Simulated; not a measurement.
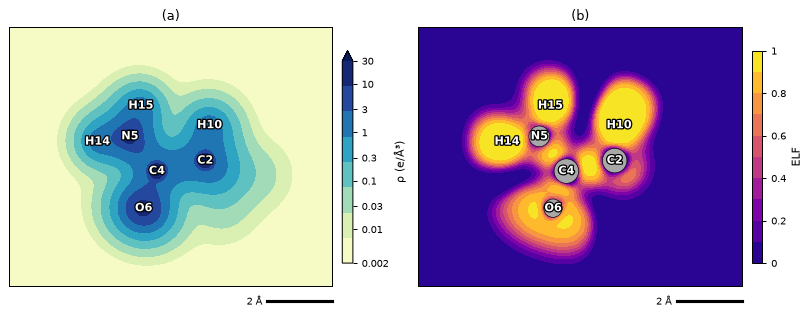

Figure. C4H9NO (SMILES CC(C)C(N)=O). (a) electron density; (b) ELF on the plane of atoms N5, C4 and O6. Grey discs cover the atomic cores in the ELF map.

Geometry: PBE0-D4/def2-TZVP.

The calculation used an electronic-structure code, RKS PBE0-D4/def2-TZVPP.

| atom | x (Å) | y (Å) | z (Å) |
| --- | --- | --- | --- |
| C | -1.0950 | -1.2037 | -0.0044 |
| C | 0.1086 | -0.2961 | -0.2247 |
| C | 0.0142 | 0.4382 | -1.5563 |
| C | 0.1744 | 0.7243 | 0.9008 |
| N | 1.2993 | 0.6951 | 1.6572 |
| O | -0.7230 | 1.5145 | 1.1077 |
| H | -1.0149 | -1.7583 | 0.9335 |
| H | -1.1837 | -1.9242 | -0.8207 |
| H | -2.0069 | -0.6052 | 0.0331 |
| H | 1.0209 | -0.9038 | -0.2159 |
| H | -0.0686 | -0.2747 | -2.3799 |
| H | 0.8914 | 1.0647 | -1.7340 |
| H | -0.8678 | 1.0812 | -1.5621 |
| H | 1.3887 | 1.3539 | 2.4115 |
| H | 2.0407 | 0.0433 | 1.4834 |

Question: What do the fields say about this system?

Answer: Atoms in the plane: C, N, O and H.
C–O (1.21 Å): ρ is about 3.4 e/Å³ halfway; the ELF peaks at about 0.85 between the atoms; a short, multiple covalent bond.
C–N (1.36 Å): ρ is about 2.4 e/Å³ halfway; the ELF peaks at about 0.90 between the atoms: a covalent bond.
C–C (1.52 Å): ρ is about 1.7 e/Å³ halfway; the ELF peaks at about 0.95 between the atoms: a covalent bond.
N–H (1.00 Å): ρ at the midpoint is about 3 e/Å³; the ELF climbs to about 1 towards the hydrogen, as it does in any bond to H; an ordinary covalent bond to hydrogen.
C–H (1.10 Å): ρ is about 2 e/Å³ halfway; the ELF climbs to about 1 towards the hydrogen (an ordinary covalent bond to hydrogen).
The ELF also peaks beside O6, away from the bonds: lone-pair regions.

The PBE0-D4/def2-TZVPP single point behind this (15 atoms in its input) took 1.9 s on one NVIDIA H100 GPU, with 2 threads of AMD EPYC 7R13. Command: `dft run in.yaml --threads 2 --pin off --events-out ev --progress --plain --max-ram 22528MiB --backend cuda --devices 0, --max-vram 18GiB`. The host and GPU were shared, and the program was a development build.
